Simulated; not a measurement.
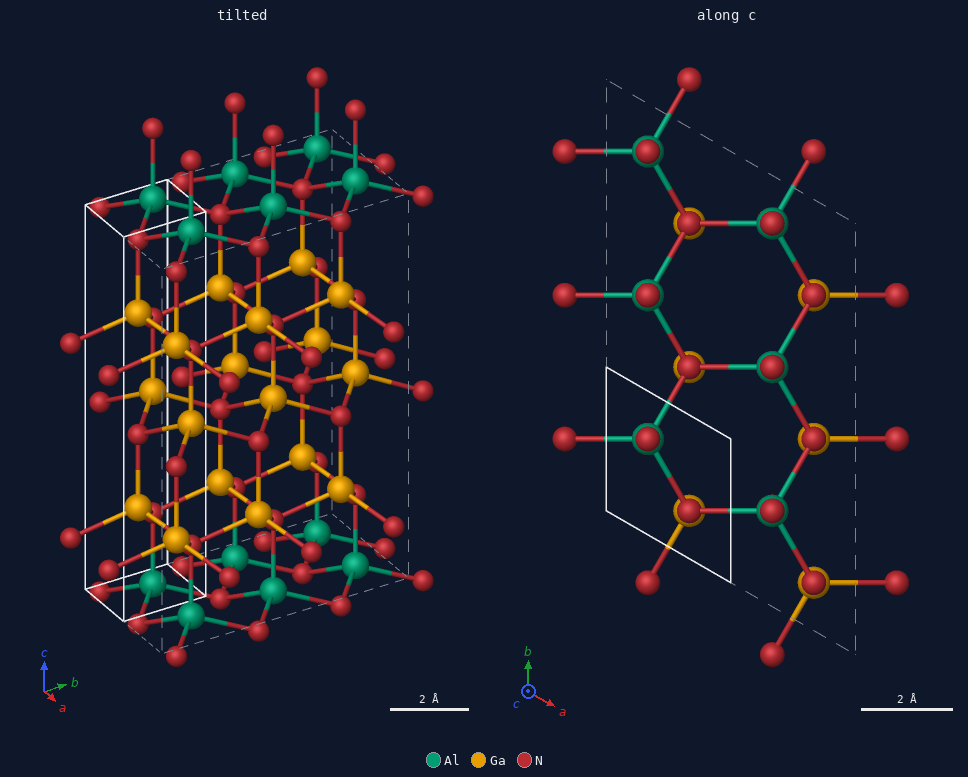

Shown here is a ball-and-stick view of the crystal, taken slightly off an axis and along the c axis. A block of 2×3×1 cells is shown, with one conventional unit cell in solid outline. Some neighbours outside the box are added.

AlGa3N4, space group P3m1 (No. 156), a = 3.16 Å, b = 3.16 Å, c = 10.28 Å, α = 90.00°, β = 90.00°, γ = 120.00°.

Electronic-structure method: unnamed code, difference of finished runs, DFT, PBE, plane waves, PAW. Parameters: plane waves up to 420 eV.

Question: Classify it as metallic or gapped, with the value.

Answer: A semiconductor at this level, with a gap of 2.35 eV.

The initial geometry was a structure type filled with these elements by a generator (whether the compound takes this form wasn't checked). Earlier steps of the study may have refined or changed the cell and positions. It was the input of a calculation with the program.
